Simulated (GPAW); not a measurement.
**Property calculation, with input and output: ZnCl2**

- system: ZnCl2, SMILES [Cl][Zn][Cl]
- method: PBE/real-space grid, scalar-relativistic datasets (GPAW 26.7.0)

The geometry comes from this level: GFN2-xTB.

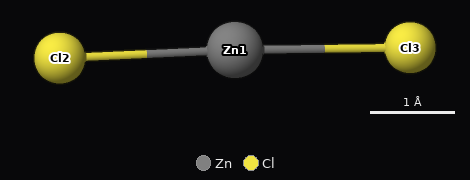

Fig. 1: The structure (ball-and-stick view, seen at a tilt; atoms are numbered from 1 in the order of the input). Sticks mark near contacts. Bond lengths as drawn: Cl–Zn 2.14 to 2.15 Å.

**Input file (calc.py)**
```python
import numpy as np
from ase.io import read
from ase.units import Debye
from gpaw import GPAW

# Structure
mol = read('gs.xyz')
mol.center(vacuum=4.5)

# Calculator
calc = GPAW(mode='fd', h=0.18, xc='PBE', maxiter=150, txt='-')
mol.calc = calc

energy = mol.get_potential_energy()
print(f'Energy: {energy:.5f} eV')
forces = mol.get_forces()
print('Forces (eV/Ang)')
for symbol, f in zip(mol.symbols, forces):
    print(f'{symbol:2} {f[0]:9.4f} {f[1]:9.4f} {f[2]:9.4f}')
dipole = mol.get_dipole_moment() / Debye
print(f'Dipole = {np.linalg.norm(dipole):.3f} D')
homo, lumo = calc.get_homo_lumo()
print(f'HOMO: {homo:.3f} eV')
print(f'LUMO                    {lumo:.3f} eV')
print(f'Gap = {lumo - homo:.3f} eV')
```

**File gs.xyz**
```
3

Zn    -0.020200    -0.011640     0.000100
Cl    -0.007360    -0.015790     2.144600
Cl     0.027560     0.027430    -2.144700
```

Hardware: 1 thread of Arm Neoverse V2, 24 GiB of memory available, shared host.

Command:
```bash
python3 -u calc.py | tee calc.out
```

**Log**
```
__  _  _
 | _ |_)|_||  |
 |__||  | ||/\| - 26.7.0

units:  Angstrom and eV
cores:  1
OpenMP: False

Versions:
  Python: 3.12.14
  ASE:    3.29.0
  Numpy:  2.5.5
  Scipy:  1.18.1
  Libxc:  7.0.0

        _gpaw.cpython-312-aarch64-linux-gnu.so

Input parameters:
  mode=FD(),
  h=0.18,
  maxiter=150,
  xc=XC(name='PBE')

Diagonalizing LCAO Hamiltonian
Converting LCAO to fd mode
       .---------------------.
      /|                     |
     / |                     |
    /  |                     |
   /   |                     |
  /    |                     |
 *     |                     |
 |     |                     |
 |     |       Cl            |
 |     |                     |
 |     |                     |
 |     |       Zn            |
 |     |                     |
 |     |                     |
 |     |       Cl            |
 |     |                     |
 |     .---------------------.
 |    /                     /
 |   /                     /
 |  /                     /
 | /                     /
 |/                     /
 *---------------------*

Atoms  # Å, Bohr magnetons
|   | symbol |        x |        y |        z |    initial magnetic moments |
|---|--------|----------|----------|----------|-----------------------------|
| 0 |     Zn | 4.500000 | 4.504150 | 6.644800 | ( 0.0000,  0.0000,  0.0000) |
| 1 |     Cl | 4.512840 | 4.500000 | 8.789300 | ( 0.0000,  0.0000,  0.0000) |
| 2 |     Cl | 4.547760 | 4.543220 | 4.500000 | ( 0.0000,  0.0000,  0.0000) |

Unit cell  # Å
| periodic |        x |        y |         z |   lengths |    angles |
|----------|----------|----------|-----------|-----------|-----------|
|       no | 9.047760 | 0.000000 |  0.000000 |  9.047760 | 90.000000 |
|       no | 0.000000 | 9.043220 |  0.000000 |  9.043220 | 90.000000 |
|       no | 0.000000 | 0.000000 | 13.289300 | 13.289300 | 90.000000 |

Number of symmetries: 1
Symmetry operations  # r_c * U_cc + t_c -> r_c
|   | kind |            matrix            |
|---|------|------------------------------|
| 0 |  E   |  1, 0, 0,  0, 1, 0,  0, 0, 1 |

BZ-sampling:
  Number of BZ points: 1
  Number of IBZ points: 1

  Monkhorst-Pack size: [1, 1, 1]
  Monkhorst-Pack shift: [0, 0, 0]

K-points  # in reciprocal-cell coordinates
|   |                                coordinates |     weight |
|---|--------------------------------------------|------------|
| 0 | (  0.00000000,   0.00000000,   0.00000000) | 1.00000000 |

Uniform wave function grid shape: (np.int64(51), np.int64(51), np.int64(71))
Spin-components: 1 (collinear spins)
Bands:           17
Projectors:      16
Spin-degeneracy: 2
Datatype:        float64

  Storage: CPU
  Wave functions: 25_115_256 bytes (25_115_256 per core)

Parallelization:
  kpt:    1
  domain: 1
  band:   1

Density:
  Valence electrons: 26.0
  Components: 1
  Grid points: [52 52 72]
  Charge: 0.0  # |e|

Potential:
  Grid points: [52 52 72]

species:
  Zn:
    name:    Zinc
    Z:       30.0
    valence: 12
    core:    18
    charge:  0.0  # [|e|]
    file:    Zn.PBE.gz
    compensation charges:
      type: gauss
      rc: 0.37  # [Å]
      lmax: 2
    cutoffs:
      filter: 2.14  # [Å]
      core: 2.28  # [Å]
    projectors
    | kind |    occ | energy [eV] | rcut [Å] |
    |------|--------|-------------|----------|
    |   4s |  2.000 |      -5.977 |    1.286 |
    |   4p |  0.000 |      -1.117 |    1.270 |
    |   3d | 10.000 |     -10.142 |    1.180 |
    |    s |        |      21.234 |    1.286 |
    |    p |        |      26.095 |    1.270 |
    |    d |        |      17.070 |    1.180 |

    Using partial waves for Zn as LCAO basis

  Cl:
    name:    Chlorine
    Z:       17.0
    valence: 7
    core:    10
    charge:  0.0  # [|e|]
    file:    Cl.PBE.gz
    compensation charges:
      type: gauss
      rc: 0.25  # [Å]
      lmax: 2
    cutoffs:
      filter: 1.40  # [Å]
      core: 1.49  # [Å]
    projectors
    | kind |    occ | energy [eV] | rcut [Å] |
    |------|--------|-------------|----------|
    |   3s |  2.000 |     -20.689 |    0.794 |
    |   3p |  5.000 |      -8.594 |    0.794 |
    |    s |        |       6.523 |    0.794 |
    |    p |        |      18.617 |    0.794 |
    |    d |        |       0.000 |    0.794 |

    Using partial waves for Cl as LCAO basis

Reference energy: -73971.225444  # eV

eigensolver:
  PPCG
  Converge bands: occupied
  niter=2

density mixing:
  MSR1-Mixer
  Pratt-step length: 0.05
  Maximum mixing coefficient: 0.75
  Old densities: 10
  SVD Regularization: 0.005
  Good broyden scale: 1.0
  Trust region scale: 1.0
  Backstep threshold: 4.0
  History deletion threshold: 6.0
  Fourier metric: weight=20.0, sigma=0.015

occupation numbers:
  # Zero width

FastPoissonSolver using
    Stencil: 6*3+1=19 point O(h^6) finite-difference Laplacian
    FFT axes: []
    FST axes: [np.int64(0), np.int64(1), np.int64(2)]

xc functional:
  name: PBE with 2 nearest neighbor stencil
interpolation: tri-quintic # 5. degree polynomial

Initialization done in: 1.214 s

convergence criteria:
- Maximum [total energy] change in last 3 cyles: 0.0005 eV / valence electron
- Maximum integral of absolute [dens]ity change: 0.0001 electrons / valence electron
- Maximum integral of absolute [eigenst]ate change: 4e-08 eV^2 / valence electron
maximum number of iterations: 150

SCF iterations
|iter     |     time |      energy | eigst |  dens |
|---------|----------|-------------|-------|-------|
|iter:   1| 00:00:02 |   -8.265012 | +0.57 |       |
|iter:   2| 00:00:03 |   -8.051600 | -0.47 | -1.12 |
|iter:   3| 00:00:05 |   -7.236210 | +0.03 | -1.17 |
|iter:   4| 00:00:05 |   -7.226341 | -0.89 | -1.62 |
|iter:   5| 00:00:06 |   -7.228950c| -1.52 | -2.03 |
|iter:   6| 00:00:07 |   -7.229458c| -2.10 | -2.59 |
|iter:   7| 00:00:08 |   -7.229557c| -2.87 | -3.07 |
|iter:   8| 00:00:09 |   -7.229583c| -3.46 | -3.66 |
|iter:   9| 00:00:10 |   -7.229590c| -3.92 | -3.93 |
|iter:  10| 00:00:11 |   -7.229591c| -4.58 | -4.47c|
|iter:  11| 00:00:12 |   -7.229592c| -5.12 | -4.94c|
|iter:  12| 00:00:13 |   -7.229592c| -5.55 | -5.51c|
|iter:  13| 00:00:14 |   -7.229592c| -6.23 | -5.56c|
|iter:  14| 00:00:15 |   -7.229592c| -6.53 | -5.94c|
|iter:  15| 00:00:16 |   -7.229592c| -7.09 | -5.98c|
|iter:  16| 00:00:17 |   -7.229592c| -7.57c| -6.21c|

Converged in 16 steps
SCF loop duration: 15.604 s (0.975 s/step)
Energy contributions relative to reference atoms: (reference = -73971.225444)

Energy contributions:
  Kinetic:           5.614912
  Coulomb:          -6.312036
  Zero:              0.295747
  External:          0.000000
  Xc:               -6.828215
  Entropy:           0.000000
  Spinorbit:         0.000000
  ----------------------------
  Free energy:      -7.229592
  Extrapolated:     -7.229592

dipole moment: (-0.018452, -0.010665, 0.000702)  # |e|*Ang

Fermi level: -5.406
Eigenvalues  # (at kpt = [0.000, 0.000, 0.000])
| band index |      eig [eV] | occ [0-2] |
|------------|---------------|-----------|
|          0 |       -20.443 |     2.000 |
|        ... |               |           |
|          5 |       -12.714 |     2.000 |
|          6 |       -12.713 |     2.000 |
|          7 |        -9.909 |     2.000 |
|          8 |        -9.187 |     2.000 |
|          9 |        -8.130 |     2.000 |
|         10 |        -8.130 |     2.000 |
|         11 |        -7.740 |     2.000 |
|         12 |        -7.740 |     2.000 |
|         13 |        -3.073 |     0.000 |
|         14 |        -1.242 |     0.000 |
|         15 |        -1.239 |     0.000 |
|         16 |         0.621 |     0.000 |

Gap: 4.667 eV
Transition (v -> c):
  (s=0, k=0, n=12, [0.00, 0.00, 0.00]) -> (s=0, k=0, n=13, [0.00, 0.00, 0.00])
No difference between direct/indirect transitions
vacuum-level: 0.000  # V
Energy: -7.22959 eV

Forces  # eV/Ang
|        x |        y |        z |
|----------|----------|----------|
|  0.06565 |  0.04044 | -0.01215 |  # Zn   0
| -0.01528 |  0.00692 | -0.93442 |  # Cl   1
| -0.05040 | -0.03816 |  0.94738 |  # Cl   2

Force computation time: 0.075  # s
Forces (eV/Ang)
Zn    0.0657    0.0404   -0.0122
Cl   -0.0153    0.0069   -0.9344
Cl   -0.0504   -0.0382    0.9474
Dipole = 0.102 D
HOMO: -7.740 eV
LUMO                    -3.073 eV
Gap = 4.667 eV
```

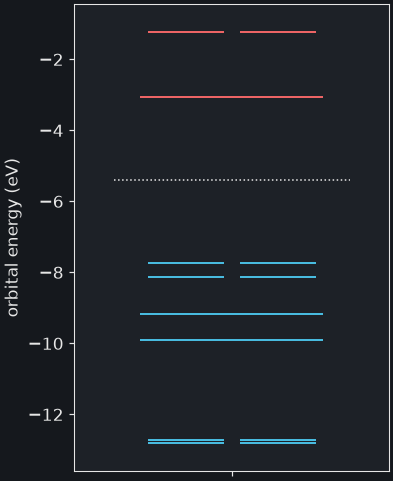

Fig. 2: Orbital energies near the frontier; the dotted line parts filled from empty levels, and levels within 0.02 eV of each other stand side by side. Highest filled −7.74 eV, lowest empty −3.07 eV, 4.67 eV apart.

**Key numbers**

| quantity | value |
| --- | --- |
| outcome | converged |
| energy relative to the program's reference atoms | −7.2296 eV |
| largest force | 0.949 eV/Å |
| HOMO | −7.74 eV |
| LUMO | −3.07 eV |
| dipole moment | 0.10 D |
| wall time | 17 s |
| peak memory | 0.55 GiB |
